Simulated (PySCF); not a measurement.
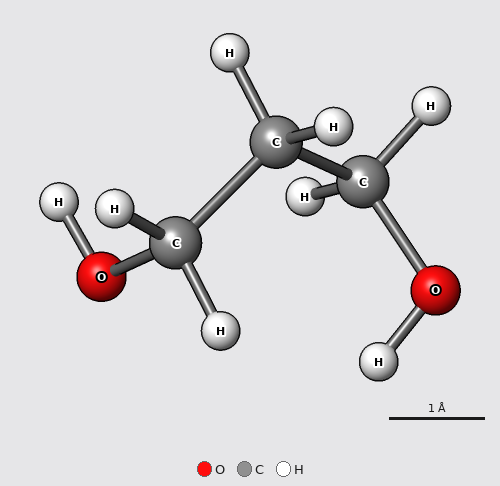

Figure 1. The starting structure (ball-and-stick view, seen at a tilt).

## C₃H₈O₂: geometry relaxation

C₃H₈O₂, computed with PBE0-D3(BJ)/def2-SVP geometry optimisation from a GFN2-xTB Hessian, gas phase (PySCF 2.14.0).

### Input
```
{"job": {"kind": "geom", "xc": "PBE0", "basis": "def2-SVP", "d3": "d3bj", "grid": 1, "maxiter": 40}, "charge": 0, "multiplicity": 1}
O     -1.951286     0.469741    -0.449888
C     -1.078219    -0.630365    -0.410431
C      0.009711    -0.501151     0.663789
C      0.949292     0.680366     0.401405
O      1.539403     0.647853    -0.876952
H     -1.452533     1.238462    -0.748323
H     -1.705011    -1.497970    -0.190705
H     -0.605790    -0.780026    -1.391214
H      0.584378    -1.430234     0.685825
H     -0.459222    -0.360740     1.638103
H      0.397027     1.622944     0.442578
H      1.722477     0.709105     1.182897
H      2.045386    -0.167498    -0.964812
```

The first line tells a small driver script what to run in PySCF; the rest is the geometry in Å.

Launch command:
```bash
OMP_NUM_THREADS=1 python <driver script> task.json out
```

### What the program printed
```
step      E/eV     max force
  0     -7321.66655   1.0886
  1     -7321.70015   0.4549
  2     -7321.70310   0.3168
  3     -7321.70198   0.5569
  4     -7321.71080   0.6236
  5     -7321.71645   0.1097
  6     -7321.72124   0.0677
  7     -7321.72244   0.2705
  8     -7321.72467   0.1154
  9     -7321.72532   0.1010
 10     -7321.72636   0.1288
 11     -7321.72671   0.0773
 12     -7321.72687   0.0245
```

### Trajectory as extended XYZ (Å, eV, eV/Å), 13 frames, from step=0 to step=12
```
13
Properties=species:S:1:pos:R:3:forces:R:3 step=0 energy=-7321.66655
O    -1.9513    0.4697   -0.4499    0.0770   0.0980   0.1030
C    -1.0782   -0.6304   -0.4104    0.0790   0.4300   0.3560
C     0.0097   -0.5012    0.6638   -0.1880   0.6600  -0.8450
C     0.9493    0.6804    0.4014    0.1510  -0.6760  -0.2910
O     1.5394    0.6479   -0.8770   -0.1130   0.0100  -0.0770
H    -1.4525    1.2385   -0.7483   -0.0210  -0.0740  -0.0460
H    -1.7050   -1.4980   -0.1907   -0.0970  -0.2870  -0.0020
H    -0.6058   -0.7800   -1.3912    0.1520  -0.1670  -0.1740
H     0.5844   -1.4302    0.6858    0.2370  -0.3350   0.1060
H    -0.4592   -0.3607    1.6381   -0.1610  -0.0510   0.3920
H     0.3970    1.6229    0.4426   -0.1670   0.2410   0.1420
H     1.7225    0.7091    1.1829    0.0820   0.1300   0.2690
H     2.0454   -0.1675   -0.9648   -0.0300   0.0230   0.0670
13
Properties=species:S:1:pos:R:3:forces:R:3 step=1 energy=-7321.70015
O    -1.9002    0.5153   -0.4641    0.3090   0.2910  -0.1610
C    -1.0858   -0.6272   -0.3921    0.0400   0.0670  -0.0300
C     0.0143   -0.5095    0.6579   -0.0460   0.1170  -0.1000
C     0.9434    0.6728    0.4144   -0.0300  -0.0280  -0.0450
O     1.4893    0.6913   -0.8826   -0.0300  -0.0360   0.0280
H    -1.3812    1.2240   -0.8795   -0.2320  -0.3580   0.1580
H    -1.7472   -1.4706   -0.1377    0.0080   0.0010  -0.0160
H    -0.6252   -0.8556   -1.3744   -0.0400  -0.0030   0.0580
H     0.5990   -1.4463    0.6695    0.0130  -0.0450   0.0160
H    -0.4413   -0.4019    1.6557    0.0100  -0.0090   0.0390
H     0.3756    1.6140    0.5182    0.0180  -0.0550   0.0130
H     1.7314    0.6979    1.1905    0.0180   0.0140   0.0360
H     2.0235   -0.1037   -0.9936   -0.0380   0.0450   0.0040
13
Properties=species:S:1:pos:R:3:forces:R:3 step=2 energy=-7321.70310
O    -1.8309    0.5413   -0.5373    0.2150  -0.1560   0.0120
C    -1.0718   -0.6375   -0.3878   -0.1000   0.0770  -0.2340
C     0.0106   -0.5145    0.6755    0.0400  -0.0750   0.0770
C     0.9329    0.6713    0.4406   -0.0160   0.2520  -0.0630
O     1.3972    0.7547   -0.8938    0.0130  -0.1470   0.2800
H    -1.2678    1.2063   -0.9561   -0.0400  -0.1950   0.0250
H    -1.7751   -1.4446   -0.1054    0.0870   0.1730  -0.0730
H    -0.6001   -0.9421   -1.3518   -0.1550   0.0910   0.2230
H     0.5969   -1.4538    0.6983   -0.0380   0.0360  -0.0150
H    -0.4507   -0.4102    1.6735    0.0260   0.0090  -0.0360
H     0.3691    1.6103    0.6295    0.1710  -0.2460  -0.1030
H     1.7663    0.6577    1.1762   -0.0790   0.0110  -0.1380
H     1.9189   -0.0385   -1.0791   -0.1230   0.1700   0.0440
13
Properties=species:S:1:pos:R:3:forces:R:3 step=3 energy=-7321.70198
O    -1.8458    0.5292   -0.5050   -0.3500  -0.2550   0.2160
C    -1.0644   -0.6245   -0.3943   -0.0680  -0.1630   0.0160
C     0.0117   -0.5068    0.6716    0.0850  -0.2680   0.2700
C     0.9372    0.6702    0.4315    0.0060   0.1670   0.1000
O     1.4165    0.7229   -0.8881    0.0270   0.0800   0.0130
H    -1.3099    1.2006   -0.9176    0.2990   0.3780  -0.2790
H    -1.7445   -1.4550   -0.1451   -0.0100   0.0260   0.0260
H    -0.5926   -0.8867   -1.3588    0.0240   0.0050  -0.0500
H     0.5946   -1.4516    0.7035   -0.0690   0.1160  -0.0460
H    -0.4502   -0.4015    1.6721    0.0250   0.0150  -0.1260
H     0.3738    1.6057    0.5868    0.0140  -0.0060  -0.0140
H     1.7568    0.6823    1.1802   -0.0360  -0.0410  -0.0850
H     1.9123   -0.0843   -1.0544    0.0520  -0.0530  -0.0420
13
Properties=species:S:1:pos:R:3:forces:R:3 step=4 energy=-7321.71080
O    -1.8106    0.5572   -0.5209    0.4170   0.2800  -0.3160
C    -1.0730   -0.6313   -0.3805   -0.0800   0.0140  -0.0500
C     0.0186   -0.5233    0.6766    0.0120  -0.0530   0.0780
C     0.9274    0.6732    0.4460    0.0220   0.0640  -0.0090
O     1.3936    0.7609   -0.8815   -0.0090  -0.0450   0.0790
H    -1.2509    1.1890   -1.0110   -0.3320  -0.4350   0.2990
H    -1.7853   -1.4275   -0.0970    0.0540   0.1050  -0.0380
H    -0.6162   -0.9393   -1.3436   -0.0660   0.0360   0.0700
H     0.6080   -1.4606    0.6794   -0.0160   0.0360  -0.0030
H    -0.4323   -0.4342    1.6811    0.0180   0.0050  -0.0490
H     0.3547    1.5992    0.6255    0.0300  -0.0560  -0.0120
H     1.7580    0.6723    1.1807   -0.0190  -0.0060  -0.0560
H     1.9035   -0.0350   -1.0724   -0.0300   0.0550   0.0050
13
Properties=species:S:1:pos:R:3:forces:R:3 step=5 energy=-7321.71645
O    -1.7899    0.5564   -0.5428   -0.0710  -0.0220   0.0550
C    -1.0679   -0.6325   -0.3824   -0.0030  -0.0210   0.0290
C     0.0184   -0.5253    0.6827   -0.0110   0.0070   0.0140
C     0.9242    0.6746    0.4513    0.0280  -0.0660   0.0250
O     1.3720    0.7744   -0.8777    0.0220  -0.0190  -0.0710
H    -1.2178    1.1764   -1.0048    0.0680   0.0440  -0.0740
H    -1.7885   -1.4169   -0.1006   -0.0040   0.0130   0.0050
H    -0.6101   -0.9515   -1.3371    0.0110  -0.0240  -0.0300
H     0.6075   -1.4610    0.6885    0.0070   0.0050   0.0000
H    -0.4365   -0.4327    1.6834   -0.0020  -0.0040  -0.0070
H     0.3552    1.5954    0.6406   -0.0520   0.0660   0.0480
H     1.7645    0.6693    1.1720    0.0090  -0.0080   0.0060
H     1.8645   -0.0260   -1.0909   -0.0040   0.0280   0.0000
13
Properties=species:S:1:pos:R:3:forces:R:3 step=6 energy=-7321.72124
O    -1.7502    0.5712   -0.5724    0.0080  -0.0320   0.0020
C    -1.0643   -0.6356   -0.3778   -0.0510  -0.0120  -0.0020
C     0.0185   -0.5319    0.6920    0.0080  -0.0280   0.0170
C     0.9173    0.6736    0.4639    0.0360   0.0220   0.0000
O     1.3237    0.8055   -0.8802    0.0120  -0.0300   0.0540
H    -1.1554    1.1556   -1.0570    0.0180  -0.0220  -0.0090
H    -1.8087   -1.3944   -0.0823    0.0220   0.0510  -0.0100
H    -0.6100   -0.9921   -1.3227   -0.0120  -0.0020   0.0140
H     0.6093   -1.4668    0.6962    0.0000   0.0150  -0.0050
H    -0.4365   -0.4431    1.6931   -0.0020  -0.0020  -0.0120
H     0.3483    1.5886    0.6926    0.0220  -0.0090   0.0000
H     1.7806    0.6529    1.1596   -0.0380   0.0030  -0.0560
H     1.8229    0.0171   -1.1227   -0.0230   0.0470   0.0080
13
Properties=species:S:1:pos:R:3:forces:R:3 step=7 energy=-7321.72244
O    -1.6957    0.5934   -0.6130    0.2190  -0.0980  -0.1250
C    -1.0672   -0.6414   -0.3695   -0.1090   0.0290  -0.1230
C     0.0203   -0.5437    0.6987    0.0090  -0.0120   0.0090
C     0.9056    0.6748    0.4781    0.0040   0.0680  -0.0140
O     1.2703    0.8496   -0.8765    0.0000  -0.0500   0.1180
H    -1.0620    1.1243   -1.1214   -0.1390  -0.1620   0.1540
H    -1.8475   -1.3573   -0.0460    0.1080   0.1460  -0.0650
H    -0.6263   -1.0578   -1.3029   -0.0940   0.0790   0.1490
H     0.6176   -1.4742    0.6897   -0.0020   0.0170   0.0040
H    -0.4288   -0.4674    1.7036    0.0090  -0.0010  -0.0150
H     0.3362    1.5800    0.7495    0.0640  -0.0730  -0.0340
H     1.7909    0.6393    1.1446   -0.0390   0.0130  -0.0630
H     1.7824    0.0807   -1.1525   -0.0300   0.0450   0.0070
13
Properties=species:S:1:pos:R:3:forces:R:3 step=8 energy=-7321.72467
O    -1.7073    0.5812   -0.6104    0.0480   0.0370  -0.0590
C    -1.0650   -0.6402   -0.3730    0.0200   0.0150  -0.0070
C     0.0176   -0.5391    0.7007    0.0060   0.0000  -0.0300
C     0.9105    0.6736    0.4785   -0.0070   0.0720  -0.0280
O     1.2730    0.8447   -0.8769   -0.0060  -0.0210   0.1080
H    -1.0821    1.1209   -1.1127   -0.0380  -0.0360   0.0560
H    -1.8336   -1.3638   -0.0603   -0.0210  -0.0080   0.0100
H    -0.6195   -1.0402   -1.3049   -0.0010  -0.0130   0.0180
H     0.6118   -1.4706    0.7011    0.0050  -0.0110  -0.0010
H    -0.4378   -0.4547    1.7009   -0.0060  -0.0050   0.0190
H     0.3493    1.5837    0.7523    0.0700  -0.0800  -0.0450
H     1.7981    0.6313    1.1415   -0.0440   0.0160  -0.0530
H     1.7807    0.0737   -1.1544   -0.0260   0.0340   0.0130
13
Properties=species:S:1:pos:R:3:forces:R:3 step=9 energy=-7321.72532
O    -1.7035    0.5834   -0.6157   -0.0490  -0.0760   0.0450
C    -1.0685   -0.6412   -0.3724   -0.0170  -0.0120  -0.0290
C     0.0188   -0.5413    0.6967    0.0030   0.0010   0.0090
C     0.9066    0.6755    0.4755   -0.0150  -0.0150   0.0040
O     1.2778    0.8447   -0.8734   -0.0420   0.0580  -0.0090
H    -1.0693    1.1239   -1.0993    0.0660   0.0520  -0.0510
H    -1.8437   -1.3567   -0.0517    0.0250   0.0230  -0.0120
H    -0.6279   -1.0521   -1.3033   -0.0210   0.0080   0.0380
H     0.6172   -1.4708    0.6890   -0.0030   0.0040   0.0020
H    -0.4314   -0.4649    1.7009    0.0070   0.0030  -0.0080
H     0.3434    1.5824    0.7403   -0.0160   0.0110   0.0140
H     1.7885    0.6414    1.1415    0.0280  -0.0040   0.0280
H     1.7877    0.0760   -1.1459    0.0340  -0.0530  -0.0310
13
Properties=species:S:1:pos:R:3:forces:R:3 step=10 energy=-7321.72636
O    -1.6739    0.5893   -0.6432   -0.0090  -0.1010   0.0320
C    -1.0649   -0.6437   -0.3712   -0.0430   0.0290  -0.0300
C     0.0184   -0.5453    0.7036    0.0000   0.0040   0.0030
C     0.9011    0.6761    0.4858    0.0380  -0.0120  -0.0220
O     1.2437    0.8697   -0.8702    0.0550  -0.0900  -0.0240
H    -1.0169    1.1076   -1.1239    0.0380   0.0260  -0.0150
H    -1.8555   -1.3391   -0.0433    0.0260   0.0290  -0.0200
H    -0.6257   -1.0804   -1.2910   -0.0240   0.0040   0.0310
H     0.6188   -1.4733    0.6959   -0.0020   0.0060  -0.0010
H    -0.4332   -0.4716    1.7073    0.0040   0.0030  -0.0090
H     0.3424    1.5784    0.7749   -0.0050   0.0020   0.0090
H     1.7985    0.6315    1.1325   -0.0120   0.0040  -0.0100
H     1.7429    0.1013   -1.1750   -0.0650   0.0960   0.0560
13
Properties=species:S:1:pos:R:3:forces:R:3 step=11 energy=-7321.72671
O    -1.6678    0.5895   -0.6491    0.0450  -0.0210  -0.0290
C    -1.0676   -0.6448   -0.3706    0.0030   0.0180  -0.0130
C     0.0179   -0.5464    0.7034   -0.0010   0.0070  -0.0200
C     0.9000    0.6760    0.4856   -0.0040   0.0220   0.0020
O     1.2346    0.8750   -0.8720   -0.0290   0.0360   0.0620
H    -1.0015    1.1000   -1.1292   -0.0350  -0.0040   0.0270
H    -1.8609   -1.3335   -0.0388   -0.0020   0.0070  -0.0010
H    -0.6325   -1.0906   -1.2876   -0.0110   0.0030   0.0210
H     0.6183   -1.4738    0.6949    0.0040  -0.0060   0.0020
H    -0.4324   -0.4721    1.7070   -0.0030   0.0000   0.0100
H     0.3419    1.5770    0.7846    0.0230  -0.0270  -0.0160
H     1.8015    0.6280    1.1263   -0.0150   0.0080  -0.0120
H     1.7442    0.1161   -1.1723    0.0260  -0.0410  -0.0310
13
Properties=species:S:1:pos:R:3:forces:R:3 step=12 energy=-7321.72687
O    -1.6715    0.5868   -0.6485   -0.0110  -0.0060  -0.0010
C    -1.0674   -0.6445   -0.3716    0.0130  -0.0120  -0.0040
C     0.0182   -0.5452    0.7019    0.0000   0.0000  -0.0020
C     0.9015    0.6764    0.4855   -0.0150   0.0020  -0.0010
O     1.2414    0.8741   -0.8696    0.0010   0.0000  -0.0060
H    -1.0083    1.1032   -1.1240    0.0090   0.0220  -0.0060
H    -1.8589   -1.3350   -0.0397   -0.0020  -0.0010   0.0010
H    -0.6325   -1.0893   -1.2889   -0.0040   0.0010   0.0110
H     0.6184   -1.4729    0.6937    0.0020  -0.0020   0.0010
H    -0.4322   -0.4710    1.7057   -0.0010  -0.0010   0.0030
H     0.3435    1.5778    0.7805    0.0020  -0.0050  -0.0020
H     1.7994    0.6298    1.1299    0.0090  -0.0010   0.0070
H     1.7440    0.1103   -1.1726   -0.0020   0.0010  -0.0010
```

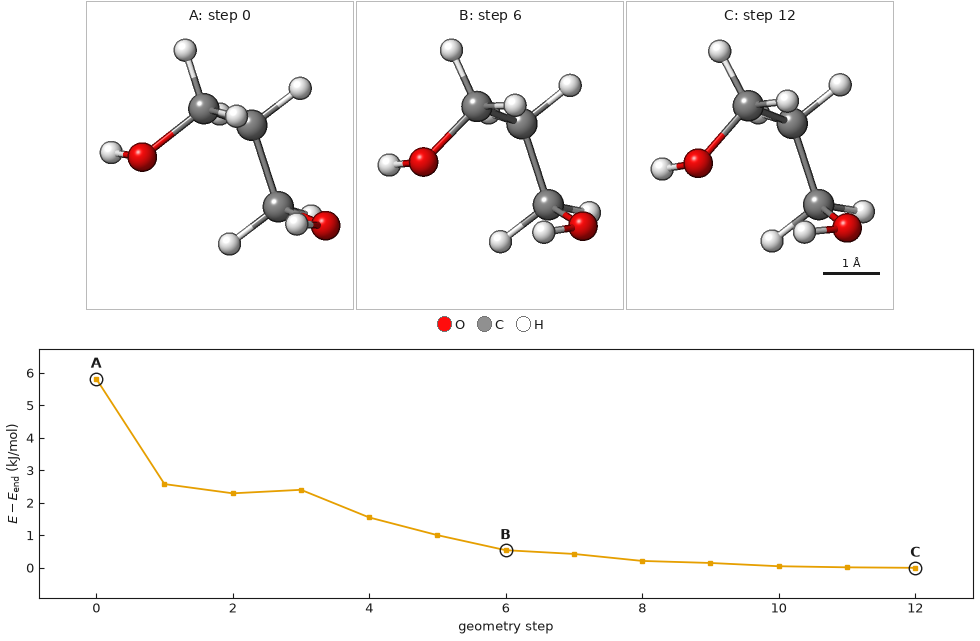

Figure 2. Frames of the relaxation (ball-and-stick view, seen at an oblique angle) above the curves, on which the letters mark them (steps are counted from 0).

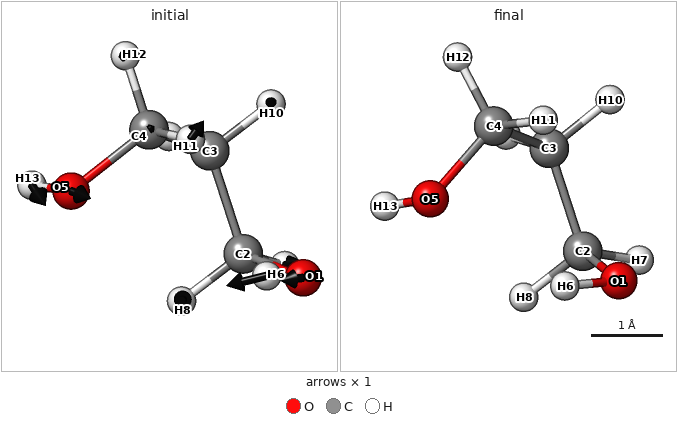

Figure 3. Before (left) and after (right) the relaxation, at one scale (ball-and-stick view, seen at an oblique angle). The black arrows give the displacements, at true length. The energy falls by 5.82 kJ/mol in 12 geometry steps. The largest force component goes from 0.84 to 0.022 eV/Å. The atom that moves furthest after the best rigid fit is H6 (0.60 Å). By element the largest moves are H 0.60 Å, O 0.37 Å, C 0.10 Å. Distances before and after: C2–H8 1.099 → 1.108 Å, C3–C4 1.532 → 1.523 Å, C2–H7 1.093 → 1.102 Å, O1–C2 1.405 → 1.399 Å. Among the angles that change: C2–O1–H6 108.2° → 105.8°, H7–C2–H8 108.5° → 106.2°. (Atoms are counted from 1 in the order of the input.)

### Key numbers

| quantity | value |
| --- | --- |
| outcome | converged |
| total energy | −269.068502 hartree |
| hardware | 1 CPU thread, shared host |
| wall time | 50 s |
| peak memory | 0.44 GiB |

Hardware: one thread of Arm Neoverse V1. The machine was shared with other jobs.
